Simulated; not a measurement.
CH$_{7}$BClN: several calculations on one system

### Relaxation

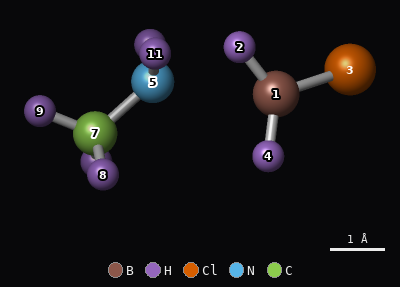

This is the input geometry for a relaxation of CH7BClN. The picture is a ball-and-stick view, seen at a tilt.

The run was meant to prepare an end point of a later path (reaction) calculation, from a guessed geometry; whether the relaxed structure still is that end point isn't judged here.

The calculation used an electronic-structure code, RKS PBE-D4/def2-SVP.

Input
```yaml
crystal:
  periodic: [false, false, false]
  atoms:
    - { symbol: B, position_ang: [0.162063, -0.545436, -0.156797] }
    - { symbol: H, position_ang: [-0.121602, -0.472123, 1.010173] }
    - { symbol: Cl, position_ang: [1.734398, -1.210169, -0.581972] }
    - { symbol: H, position_ang: [-0.636929, -0.313803, -1.04139] }
    - { symbol: "N", position_ang: [0.40156, 2.033549, 0.712199] }
    - { symbol: H, position_ang: [1.279594, 2.329003, 1.158358] }
    - { symbol: C, position_ang: [-0.433779, 3.157567, 0.317591] }
    - { symbol: H, position_ang: [-1.325828, 2.784127, -0.234718] }
    - { symbol: H, position_ang: [-0.802925, 3.803073, 1.158319] }
    - { symbol: H, position_ang: [0.127849, 3.815064, -0.383908] }
    - { symbol: H, position_ang: [-0.070802, 1.366347, 1.359244] }
basis:
  gaussian: { orbitals: def2-SVP }
hamiltonian:
  xc: pbe
  dispersion: d4
relax:
  f_tol: 0.03
  max_steps: 50
```

Command:
```bash
dft run input.yaml --threads 2 --pin off --max-ram 3072MiB --backend cpu --events-out ev --progress --plain --runs-dir out
```

Question: Where does the relaxation end?

Answer: Over 15 geometry steps the energy falls by 32.1 kcal/mol. Largest force component: 0.75 eV/Å at the start, 0.018 eV/Å at the end. The largest move after the best rigid fit is that of Cl3, 1.63 Å. Largest moves by element: Cl 1.63 Å, H 1.08 Å, B 0.78 Å, N 0.60 Å, C 0.46 Å. Near-neighbour distances that change, for instance: B1–N5 2.732 → 1.633 Å, B1–Cl3 1.759 → 1.870 Å, N5–C7 1.455 → 1.483 Å, B1–H2 1.203 → 1.227 Å. New bonds form, among them: B1–N5 (2.73 → 1.63 Å). Among the angles between lasting bonds that change: H2–B1–H4 122.7° → 115.0°, Cl3–B1–H4 119.0° → 112.9°, H2–B1–Cl3 117.9° → 112.0°.

The structure at the end:

```xyz
11

B     0.1484    0.1824    0.1096
H     0.3148   -0.6733    0.9724
Cl    1.6492    0.3699   -0.9895
H    -0.8982    0.0838   -0.5229
N     0.0572    1.5953    0.9240
H     0.9704    1.7261    1.3886
C    -0.2643    2.7880    0.1041
H    -1.2613    2.6417   -0.3495
H    -0.2515    3.7155    0.7094
H     0.4857    2.8438   -0.7069
H    -0.6369    1.4739    1.6777
```

After the run, drawn alike:

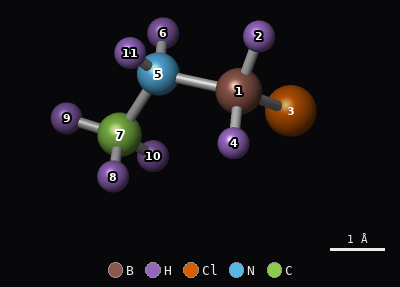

### Relaxation

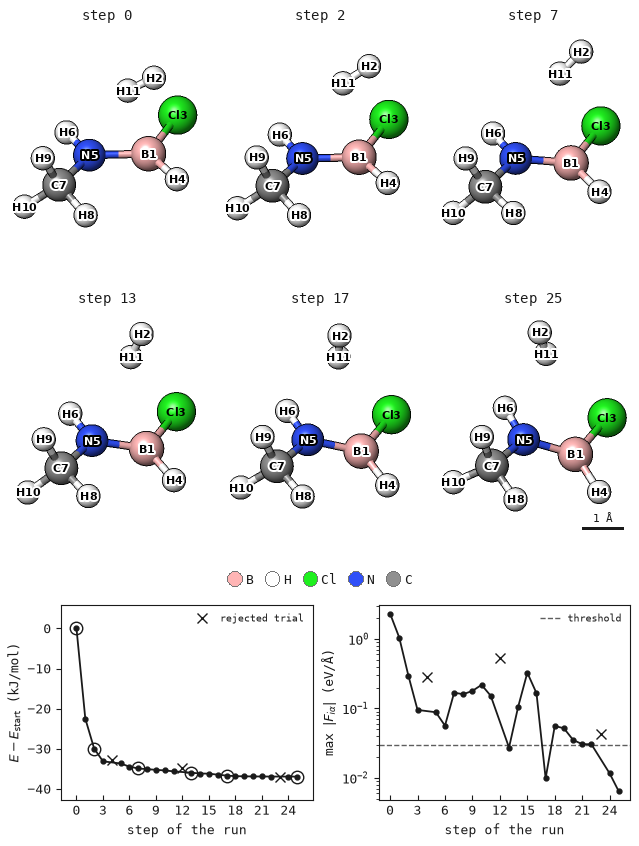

Frames of a relaxation of CH7BClN, marked on the history of the run. A ball-and-stick model, seen from a free direction.

The run was meant to prepare an end point of a later path (reaction) calculation, from a guessed geometry; whether the relaxed structure still is that end point isn't judged here.

Theory: RKS PBE-D4/def2-SVP. (no spin polarisation; force threshold 0.03 eV/Å; at most 50 steps)

### What happens along the run?

The largest move after the best rigid fit is that of H2, 1.45 Å. Largest moves by element: H 1.45 Å, Cl 0.59 Å, B 0.54 Å, N 0.21 Å, C 0.18 Å. Among the contacts that change: B1–N5 1.470 → 1.398 Å, H2–H11 0.723 → 0.769 Å, B1–Cl3 1.773 → 1.781 Å. After 22 accepted moves (25 points after the start) the energy has fallen by 36.9 kJ/mol. The largest force component goes from 2.3 to 0.0064 eV/Å. The line search rejected the trial steps at points 4, 12, 23 of the run, counted from 0. The forces were under the threshold at step 13 (counted from 0), but the run went on from there. The run took 21 s on 2 threads of Intel(R) Xeon(R) 6975P-C (Granite Rapids), on a shared host, peak memory 0.16 GiB. From step 0 to 2: H2 moves most (0.39 Å), energy −29.9 kJ/mol. From step 2 to 7: H2 moves most (0.45 Å), energy −4.97 kJ/mol. From step 7 to 13: H2 moves most (0.35 Å), energy −1.05 kJ/mol. From step 13 to 17: H2 moves most (0.34 Å), energy −0.73 kJ/mol. From step 17 to 25: H2 moves most (0.29 Å), energy −0.26 kJ/mol.

| step | E − E(0), kJ/mol | largest force component, eV/Å | note |
| --- | --- | --- | --- |
| 0 | 0.00 | 2.3245 |  |
| 1 | -22.49 | 1.0517 |  |
| 2 | -29.93 | 0.2971 |  |
| 3 | -33.12 | 0.0952 |  |
| 4 | -32.89 | 0.2868 | rejected |
| 5 | -33.66 | 0.0882 |  |
| 6 | -34.45 | 0.0565 |  |
| 7 | -34.90 | 0.1686 |  |
| 8 | -35.07 | 0.1604 |  |
| 9 | -35.24 | 0.1792 |  |
| 10 | -35.39 | 0.2186 |  |
| 11 | -35.62 | 0.1521 |  |
| 12 | -34.89 | 0.5379 | rejected |
| 13 | -35.95 | 0.0273 |  |
| 14 | -36.16 | 0.1059 |  |
| 15 | -36.19 | 0.3272 |  |
| 16 | -36.45 | 0.1663 |  |
| 17 | -36.68 | 0.0098 |  |
| 18 | -36.82 | 0.0559 |  |
| 19 | -36.86 | 0.0518 |  |
| 20 | -36.89 | 0.0352 |  |
| 21 | -36.90 | 0.0305 |  |
| 22 | -36.92 | 0.0305 |  |
| 23 | -36.92 | 0.0429 | rejected |
| 24 | -36.93 | 0.0116 |  |
| 25 | -36.94 | 0.0064 |  |

### Path

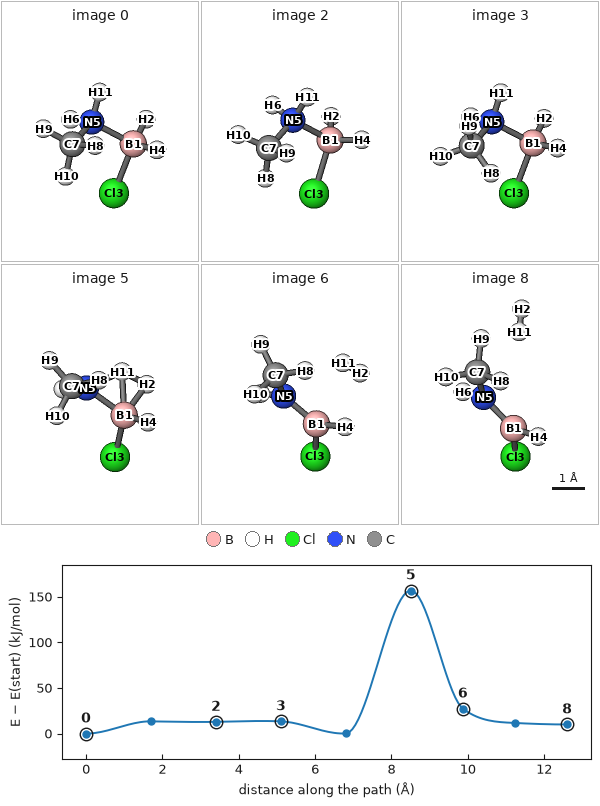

NEB run on CH₇BClN. Images are numbered from 0 (start) to 8 (end). A ball-and-stick model, seen from a free direction.

The calculation used RKS PBE-D4/def2-SVP. Run with 7 movable images; climbing image; force threshold 0.05 eV/Å; iteration limit 60; starting path through a guess of the saddle point.

Describe the mechanism and the energy profile.

The energy climbs by 156.9 kJ/mol to image 5 and then falls by 146.9 kJ/mol, so the end point sits at +10.0 kJ/mol. The profile has 3 maxima (images 1, 3, 5) with a dip at image 4 (+0.1 kJ/mol), so the process runs in steps. The path has more than one stage, and so few images may leave a stage unresolved. Breaking: B1–H2 (1.23 → 1.43 at the top → 4.08 Å), N5–H11 (1.03 → 1.44 at the top → 2.74 Å). Forming: H2–H11 (2.45 → 0.99 at the top → 0.77 Å). The band converged in 30 iterations. The largest component of the band force went from 7.9 to 0.022 eV/Å. The climbing image converged on the top of the path. Its vibrational analysis gives one imaginary mode (1147i cm⁻¹), as a transition state must have.
